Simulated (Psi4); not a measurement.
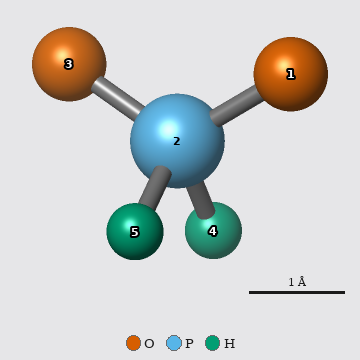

The input geometry (ball-and-stick view, seen at a tilt; atoms are numbered from 1 in the order of the input). Bond lengths as drawn: H–P 1.41 Å and O–P 1.48 Å.

## Run report: PH2O2 (charge −1), single-point calculation (part 1 of 3)

The run: single-point calculation of PH2O2, charge −1, SMILES O=[PH2][O-]. Method and program: DLPNO-MP2/cc-pV(T+d)Z, RHF (Psi4 1.11).

The geometry comes from this level: GFN2-xTB.

**Input (run.py)**
```python
import psi4

psi4.set_memory('1600 MB')
psi4.set_num_threads(1)
psi4.set_output_file('run.log', False)

mol = psi4.geometry("""
-1 1
O     -1.07667146     0.79001890     2.54149267
P      0.04533453    -0.05557685     0.12681952
O      2.05437796    -1.99581535     0.19917713
H     -1.87738621    -0.78950868    -1.57079705
H      0.85434518     2.05090087    -1.29671117
units bohr
symmetry c1
""")

psi4.set_options({
    'basis': 'cc-pV(T+d)Z',
    'reference': 'rhf',
    'scf_type': 'df',
    'pno_convergence': 'normal',
    'num_frozen_uocc': 4,
    'd_convergence': 1e-10,
    'guess': 'sapgau',
    'maxiter': 100,
})

result = psi4.energy("dlpno-mp2")
print('E =', round(result, 9))
```

Hardware: 1 thread of AMD EPYC (Zen 3), 24 GiB of memory available, shared host.

Command:
```bash
python run.py
```

**Log**
```
irianni,

    h
    h
    h

    -----------------------------------------------------------------------

    Memory:     1.5 GiB
    Threads:    1
                ecpint, einsums, f̶o̶r̶t̶e̶, gauxc, gcp, g̶d̶m̶a̶, geometric, g̶p̶u̶_̶d̶f̶c̶c̶,
                i̶n̶t̶e̶g̶r̶a̶t̶o̶r̶x̶x̶, i̶p̶i̶, libefp, m̶d̶i̶, m̶p̶2̶d̶, m̶r̶c̶c̶, ooo,
                o̶p̶e̶n̶f̶e̶r̶m̶i̶o̶n̶p̶s̶i̶4̶, pcmsolver, p̶s̶i̶4̶f̶o̶c̶k̶c̶i̶, p̶s̶i̶x̶a̶s̶,
                p̶y̶e̶i̶n̶s̶u̶m̶s̶, r̶e̶s̶p̶, s̶i̶m̶i̶n̶t̶, s̶n̶s̶m̶p̶2̶,
                v̶2̶r̶d̶m̶_̶c̶a̶s̶s̶c̶f̶

   => Loading Basis Set <=

    Name: CC-PV(T+D)Z
    Role: ORBITAL
    Keyword: BASIS

         ---------------------------------------------------------
                                   SCF
                              RHF Reference
                        1 Threads,   1525 MiB Core
         ---------------------------------------------------------

  ==> Geometry <==

    Molecular point group: c1
    Full point group: C1

    Geometry (in Bohr), charge = -1, multiplicity = 1:

       Center              X                  Y                   Z               Mass
    ------------   -----------------  -----------------  -----------------  -----------------
         O           -1.323080409276     1.093758561634     1.850888876892    15.994914619570
         P           -0.201074419276     0.248162811634    -0.563784273108    30.973761998420
         O            1.807969010724    -1.692075688366    -0.491426663108    15.994914619570
         H           -2.123795159276    -0.485769018366    -2.261400843108     1.007825032230
         H            0.607936230724     2.354640531634    -1.987314963108     1.007825032230

  Running in c1 symmetry.

  Rotational constants: A =      1.14870  B =      0.31320  C =      0.26301 [cm^-1]
  Rotational constants: A =  34437.23030  B =   9389.35430  C =   7884.73274 [MHz]
  Nuclear repulsion =  117.879278014091781

  Charge       = -1
  Multiplicity = 1
  Electrons    = 34
  Nalpha       = 17
  Nbeta        = 17

  ==> Algorithm <==

  SCF Algorithm Type is DF.
  DIIS enabled.
  MOM disabled.
  Fractional occupation disabled.
  Guess Type is SAPGAU.
  Energy threshold   = 1.00e-08
  Density threshold  = 1.00e-10
  Integral threshold = 1.00e-12

  ==> Primary Basis <==

  Basis Set: CC-PV(T+D)Z
    Blend: CC-PV(T+D)Z
    Number of shells: 45
    Number of basis functions: 127
    Number of Cartesian functions: 145
    Spherical Harmonics?: true
    Max angular momentum: 3

   => Loading Basis Set <=

    Name: (CC-PV(T+D)Z AUX)
    Role: JKFIT
    Keyword: DF_BASIS_SCF

   => Loading Basis Set <=

    Name: SAP_HELFEM_LARGE
    Role: ORBITAL
    Keyword: SAPGAU_BASIS

  ==> Integral Setup <==

  DFHelper Memory: AOs need 0.045 GiB; user supplied 1.118 GiB.
  SCF_SUBTYPE=INCORE selected. In-core MEM_DF algorithm will be used.
  Using in-core AOs.

  ==> MemDFJK: Density-Fitted J/K Matrices <==

    J tasked:                   Yes
    K tasked:                   Yes
    wK tasked:                   No
    Memory [MiB]:              1144
    Algorithm:                 Core
    Schwarz Cutoff:           1E-12
    Mask sparsity (%):       0.0000
    Fitting Condition:        1E-10

   => Auxiliary Basis Set <=

  Basis Set: (CC-PV(T+D)Z AUX)
    Blend: CC-PVTZ-JKFIT
    Number of shells: 107
    Number of basis functions: 339
    Number of Cartesian functions: 407
    Spherical Harmonics?: true
    Max angular momentum: 4

  Minimum eigenvalue in the overlap matrix is 2.5365078276E-03.
  Reciprocal condition number of the overlap matrix is 4.8716725443E-04.
    Using symmetric orthogonalization.

  ==> Pre-Iterations <==

   -------------------------------------------------------
    Irrep   Nso     Nmo     Nalpha   Nbeta   Ndocc  Nsocc
   -------------------------------------------------------
     A        127     127      17      17      17       0
   -------------------------------------------------------
    Total     127     127      17      17      17       0
   -------------------------------------------------------

  ==> Iterations <==

                           Total Energy        Delta E     RMS |[F,P]|

   @DF-RHF iter   1:  -491.06188195489375   -4.91062e+02   1.05885e-02 DIIS/ADIIS
   @DF-RHF iter   2:  -491.56914809873479   -5.07266e-01   6.14157e-03 DIIS/ADIIS
   @DF-RHF iter   3:  -491.77758776191075   -2.08440e-01   1.23189e-03 DIIS/ADIIS
   @DF-RHF iter   4:  -491.78562031098375   -8.03255e-03   2.43830e-04 DIIS/ADIIS
   @DF-RHF iter   5:  -491.78619399851766   -5.73688e-04   5.41622e-05 DIIS
   @DF-RHF iter   6:  -491.78625150443639   -5.75059e-05   1.38441e-05 DIIS
   @DF-RHF iter   7:  -491.78625674197082   -5.23753e-06   4.18016e-06 DIIS
   @DF-RHF iter   8:  -491.78625725101375   -5.09043e-07   6.60800e-07 DIIS
   @DF-RHF iter   9:  -491.78625726038712   -9.37337e-09   1.45579e-07 DIIS
   @DF-RHF iter  10:  -491.78625726075330   -3.66185e-10   6.37367e-08 DIIS
   @DF-RHF iter  11:  -491.78625726079139   -3.80851e-11   2.45917e-08 DIIS
   @DF-RHF iter  12:  -491.78625726079957   -8.18545e-12   5.40003e-09 DIIS
   @DF-RHF iter  13:  -491.78625726079656    3.01270e-12   8.28130e-10 DIIS
   @DF-RHF iter  14:  -491.78625726079639    1.70530e-13   1.75013e-10 DIIS
   @DF-RHF iter  15:  -491.78625726079986   -3.46745e-12   7.73500e-11 DIIS
  Energy and wave function converged.

  ==> Post-Iterations <==

    Orbital Energies [Eh]
    ---------------------

    Doubly Occupied:

       1A    -79.783047     2A    -20.268023     3A    -20.268000
       4A     -7.310888     5A     -5.208858     6A     -5.207657
       7A     -5.207383     8A     -1.098091     9A     -1.033093
      10A     -0.563256    11A     -0.392373    12A     -0.373339
      13A     -0.336330    14A     -0.243072    15A     -0.235033
      16A     -0.213183    17A     -0.199747

    Virtual:

      18A      0.337235    19A      0.414678    20A      0.418751
      21A      0.423715    22A      0.534762    23A      0.608452
      24A      0.675914    25A      0.683544    26A      0.700748
      27A      0.752577    28A      0.769110    29A      0.835138
      30A      0.913522    31A      0.944085    32A      0.962163
      33A      1.054242    34A      1.113111    35A      1.150613
      36A      1.154489    37A      1.157015    38A      1.268826
      39A      1.273428    40A      1.307639    41A      1.328085
      42A      1.393677    43A      1.412016    44A      1.573164
      45A      1.678173    46A      1.709072    47A      1.757475
      48A      1.775760    49A      1.797829    50A      1.891668
      51A      1.895412    52A      1.934417    53A      1.983670
      54A      2.017037    55A      2.051957    56A      2.073294
      57A      2.135665    58A      2.207601    59A      2.322746
      60A      2.346673    61A      2.450733    62A      2.466527
      63A      2.702918    64A      2.766917    65A      2.777697
      66A      2.787286    67A      2.806803    68A      2.899775
      69A      2.941897    70A      2.980850    71A      3.178624
      72A      3.314690    73A      3.340582    74A      3.737739
      75A      3.784811    76A      3.824798    77A      3.936679
      78A      4.162688    79A      4.168255    80A      4.200363
      81A      4.202336    82A      4.239244    83A      4.455315
      84A      4.495259    85A      4.516923    86A      4.526174
      87A      4.534842    88A      4.609189    89A      4.630527
      90A      4.696608    91A      4.744815    92A      4.796021
      93A      5.164899    94A      5.184756    95A      5.278086
      96A      5.794079    97A      5.841438    98A      5.854318
      99A      5.854743   100A      5.855127   101A      5.889932
     102A      5.932671   103A      5.986734   104A      6.003926
     105A      6.121263   106A      6.134421   107A      6.206494
     108A      6.252054   109A      6.278250   110A      6.694149
     111A      6.857548   112A      7.066989   113A      7.099149
     114A      7.139125   115A      7.148479   116A      7.205437
     117A      7.215777   118A      7.390507   119A      7.444053
     120A      7.593473   121A      7.602618   122A      7.679613
     123A      7.746736   124A      7.774863   125A      7.817257
     126A     10.086212   127A     10.467741

    Final Occupation by Irrep:
              A
    DOCC [    17 ]
    NA   [    17 ]
    NB   [    17 ]

  @DF-RHF Final Energy:  -491.78625726079986

   => Energetics <=

    Nuclear Repulsion Energy =            117.8792780140917813
    One-Electron Energy =                -923.4483228776418855
    Two-Electron Energy =                 313.7827876027502043
    Total Energy =                       -491.7862572607998572

Computation Completed

Properties will be evaluated at   0.000000,   0.000000,   0.000000 [a0]

Properties computed using the SCF density matrix

 Multipole Moments:

 ------------------------------------------------------------------------------------
     Multipole            Electronic (a.u.)      Nuclear  (a.u.)        Total (a.u.)
 ------------------------------------------------------------------------------------

 L = 1.  Multiply by 2.5417464519 to convert [e a0] to [Debye]
 Dipole X            :          0.3617524           -0.6528664           -0.2911140
 Dipole Y            :         -0.4452015            0.8047767            0.3595752
 Dipole Z            :          1.0136660           -1.8297822           -0.8161162
 Magnitude           :                                                    0.9381297

 ------------------------------------------------------------------------------------

	total time  =          2 seconds =       0.03 minutes

  //>>>>>>>>>>>>>>>>>>>>>>>>>>>>>>>>>>>//
  //             DLPNO-MP2             //
  //<<<<<<<<<<<<<<<<<<<<<<<<<<<<<<<<<<<//

   => Loading Basis Set <=

    Name: (CC-PV(T+D)Z AUX)
    Role: RIFIT
    Keyword: DF_BASIS_MP2

   --------------------------------------------
                     DLPNO-MP2
   --------------------------------------------

  DLPNO convergence set to NORMAL.

  Detailed DLPNO thresholds and cutoffs:
    T_CUT_DO     = 1.000e-02
    T_CUT_PNO    = 1.000e-08
    T_CUT_DO_IJ  = 1.000e-05
    T_CUT_PRE    = 1.000e-06
    T_CUT_DO_PRE = 3.000e-02
    T_CUT_MKN    = 1.000e-03
    T_CUT_CLMO   = 1.000e-04
    T_CUT_CPAO   = 1.000e-04
    S_CUT        = 1.000e-08
    F_CUT        = 1.000e-05

  ==> Boys Localizer <==

    Convergence =   1.000E-12
    Maxiter     =        1000

    Iteration                   Metric       Residual
    @Boys    0   1.2714698160043296E+01              -
    @Boys    1   7.1499153551400894E+01   4.623347E+00
    @Boys    2   7.4874353484241539E+01   4.720615E-02
    @Boys    3   7.5108032191814516E+01   3.120945E-03
    @Boys    4   7.5132910931689793E+01   3.312394E-04
    @Boys    5   7.5140584873764112E+01   1.021382E-04
    @Boys    6   7.5148191796434475E+01   1.012359E-04
    @Boys    7   7.5155435989505122E+01   9.639877E-05
    @Boys    8   7.5159722574196536E+01   5.703626E-05
    @Boys    9   7.5164759052455096E+01   6.701034E-05
    @Boys   10   7.5168454998169778E+01   4.917126E-05
    @Boys   11   7.5172232999374899E+01   5.026046E-05
    @Boys   12   7.5174752019178698E+01   3.350998E-05
    @Boys   13   7.5176670368163087E+01   2.551853E-05
    @Boys   14   7.5179066799186231E+01   3.187732E-05
    @Boys   15   7.5180076511200411E+01   1.343076E-05
    @Boys   16   7.5181037840595479E+01   1.278702E-05
    @Boys   17   7.5182086137390826E+01   1.394363E-05
    @Boys   18   7.5182824139379107E+01   9.816195E-06
    @Boys   19   7.5183452553060135E+01   8.358474E-06
    @Boys   20   7.5183815713216603E+01   4.830320E-06
    @Boys   21   7.5184076057611890E+01   3.462772E-06
    @Boys   22   7.5184333273308226E+01   3.421146E-06
    @Boys   23   7.5184529428958854E+01   2.608996E-06
    @Boys   24   7.5184712403429188E+01   2.433672E-06
    @Boys   25   7.5184796914311377E+01   1.124043E-06
    @Boys   26   7.5184897842136877E+01   1.342397E-06
    @Boys   27   7.5184963102485966E+01   8.679981E-07
    @Boys   28   7.5185022707741226E+01   7.927816E-07
    @Boys   29   7.5185078218530435E+01   7.383224E-07
    @Boys   30   7.5185119708781116E+01   5.518416E-07
    @Boys   31   7.5185151863768155E+01   4.276775E-07
    @Boys   32   7.5185179247973835E+01   3.642236E-07
    @Boys   33   7.5185200210804425E+01   2.788160E-07
    @Boys   34   7.5185227538202881E+01   3.634678E-07
    @Boys   35   7.5185247126671271E+01   2.605361E-07
    @Boys   36   7.5185270864528576E+01   3.157249E-07
    @Boys   37   7.5185289013616341E+01   2.413915E-07
    @Boys   38   7.5185302353444470E+01   1.774260E-07
    @Boys   39   7.5185321700524028E+01   2.573253E-07
    @Boys   40   7.5185334913748505E+01   1.757421E-07
    @Boys   41   7.5185347521593854E+01   1.676902E-07
    @Boys   42   7.5185366226120749E+01   2.487789E-07
    @Boys   43   7.5185378452018483E+01   1.626101E-07
    @Boys   44   7.5185386995953451E+01   1.136383E-07
    @Boys   45   7.5185404705825164E+01   2.355494E-07
    @Boys   46   7.5185413281494547E+01   1.140603E-07
    @Boys   47   7.5185425920980208E+01   1.681109E-07
    @Boys   48   7.5185434079152685E+01   1.085074E-07
    @Boys   49   7.5185447828083483E+01   1.828669E-07
    @Boys   50   7.5185455665960902E+01   1.042473E-07
    @Boys   51   7.5185469076825797E+01   1.783705E-07
    @Boys   52   7.5185481959185040E+01   1.713411E-07
    @Boys   53   7.5185492399880104E+01   1.388658E-07
    @Boys   54   7.5185498921833073E+01   8.674483E-08
    @Boys   55   7.5185506394324179E+01   9.938740E-08
    @Boys   56   7.5185516481520921E+01   1.341641E-07
    @Boys   57   7.5185527226997948E+01   1.429195E-07
    @Boys   58   7.5185537852741476E+01   1.413270E-07
    @Boys   59   7.5185546239395990E+01   1.115461E-07
    @Boys   60   7.5185555100681796E+01   1.178589E-07
    @Boys   61   7.5185568297889191E+01   1.755285E-07
    @Boys   62   7.5185575486201600E+01   9.560761E-08
    @Boys   63   7.5185583679940962E+01   1.089802E-07
    @Boys   64   7.5185592893050028E+01   1.225382E-07
    @Boys   65   7.5185601139440422E+01   1.096805E-07
    @Boys   66   7.5185606940861845E+01   7.716134E-08
    @Boys   67   7.5185614439820753E+01   9.973929E-08
    @Boys   68   7.5185620658095075E+01   8.270564E-08
    @Boys   69   7.5185627621800364E+01   9.262017E-08
    @Boys   70   7.5185637298731592E+01   1.287072E-07
    @Boys   71   7.5185646642361576E+01   1.242741E-07
    @Boys   72   7.5185654012710145E+01   9.802867E-08
    @Boys   73   7.5185663062064634E+01   1.203601E-07
    @Boys   74   7.5185668751282904E+01   7.566892E-08
    @Boys   75   7.5185679284261539E+01   1.400929E-07
    @Boys   76   7.5185685720210785E+01   8.560073E-08
    @Boys   77   7.5185691230443879E+01   7.328833E-08
    @Boys   78   7.5185695921888453E+01   6.239810E-08
    @Boys   79   7.5185704556852372E+01   1.148485E-07
    @Boys   80   7.5185710927326923E+01   8.472986E-08
    @Boys   81   7.5185716655208864E+01   7.618312E-08
    @Boys   82   7.5185725126433596E+01   1.126707E-07
    @Boys   83   7.5185730474307547E+01   7.112885E-08
    @Boys   84   7.5185738441969747E+01   1.059731E-07
    @Boys   85   7.5185745511247987E+01   9.402419E-08
    @Boys   86   7.5185749699111284E+01   5.570023E-08
    @Boys   87   7.5185753334085945E+01   4.834659E-08
    @Boys   88   7.5185760795534208E+01   9.924019E-08
    @Boys   89   7.5185767923943118E+01   9.481062E-08
    @Boys   90   7.5185774167121039E+01   8.303670E-08
    @Boys   91   7.5185780338291508E+01   8.207896E-08
    @Boys   92   7.5185784927773028E+01   6.104188E-08
    @Boys   93   7.5185788353319055E+01   4.556109E-08
    @Boys   94   7.5185794403856221E+01   8.047448E-08
    @Boys   95   7.5185800281139407E+01   7.817013E-08
    @Boys   96   7.5185803234046176E+01   3.927479E-08
    @Boys   97   7.5185806752451299E+01   4.679614E-08
    @Boys   98   7.5185812260619201E+01   7.326074E-08
    @Boys   99   7.5185817179493625E+01   6.542291E-08
    @Boys  100   7.5185821896910284E+01   6.274344E-08
    @Boys  101   7.5185826261057713E+01   5.804482E-08
    @Boys  102   7.5185830747069787E+01   5.966566E-08
    @Boys  103   7.5185833098364313E+01   3.127311E-08
    @Boys  104   7.5185837185622660E+01   5.436208E-08
    @Boys  105   7.5185840663429275E+01   4.625614E-08
    @Boys  106   7.5185845159899529E+01   5.980475E-08
    @Boys  107   7.5185847319452847E+01   2.872287E-08
    @Boys  108   7.5185851693801055E+01   5.818047E-08
    @Boys  109   7.5185856063045506E+01   5.811259E-08
    @Boys  110   7.5185860396914563E+01   5.764208E-08
    @Boys  111   7.5185863522306846E+01   4.156888E-08
    @Boys  112   7.5185865948765795E+01   3.227281E-08
    @Boys  113   7.5185869764172281E+01   5.074633E-08
    @Boys  114   7.5185872437245990E+01   3.555287E-08
    @Boys  115   7.5185874912904040E+01   3.292717E-08
    @Boys  116   7.5185876732262841E+01   2.419815E-08
    @Boys  117   7.5185879432904230E+01   3.591953E-08
    @Boys  118   7.5185881401879996E+01   2.618811E-08
    @Boys  119   7.5185883835501699E+01   3.236807E-08
    @Boys  120   7.5185886986636291E+01   4.191125E-08
    @Boys  121   7.5185889143306269E+01   2.868451E-08
    @Boys  122   7.5185890751472613E+01   2.138920E-08
    @Boys  123   7.5185893772159289E+01   4.017624E-08
    @Boys  124   7.5185895901276439E+01   2.831804E-08
    @Boys  125   7.5185898106580481E+01   2.933135E-08
    @Boys  126   7.5185899586131086E+01   1.967857E-08
    @Boys  127   7.5185900899423089E+01   1.746726E-08
    @Boys  128   7.5185902823437857E+01   2.559010E-08
    @Boys  129   7.5185904622843992E+01   2.393276E-08
    @Boys  130   7.5185906012748703E+01   1.848624E-08
    @Boys  131   7.5185907747917184E+01   2.307837E-08
    @Boys  132   7.5185909879135806E+01   2.834599E-08
    @Boys  133   7.5185911665080155E+01   2.375371E-08
    @Boys  134   7.5185913485170445E+01   2.420786E-08
    @Boys  135   7.5185914560560320E+01   1.430308E-08
    @Boys  136   7.5185915748671960E+01   1.580232E-08
    @Boys  137   7.5185916864258303E+01   1.483770E-08
    @Boys  138   7.5185918411712080E+01   2.058170E-08
    @Boys  139   7.5185920295261312E+01   2.505189E-08
    @Boys  140   7.5185921260401386E+01   1.283671E-08
    @Boys  141   7.5185922989931328E+01   2.300338E-08
    @Boys  142   7.5185923885684161E+01   1.191384E-08
    @Boys  143   7.5185925286061476E+01   1.862553E-08
    @Boys  144   7.5185926497882463E+01   1.611766E-08
    @Boys  145   7.5185927335255940E+01   1.113737E-08
    @Boys  146   7.5185928645725724E+01   1.742972E-08
```

Time and hardware: the Psi4 run behind this (5 atoms in its input) needed 8.1 s of wall time on one thread of AMD EPYC 7B13 (Zen 3). The machine was shared, so the time is rough.
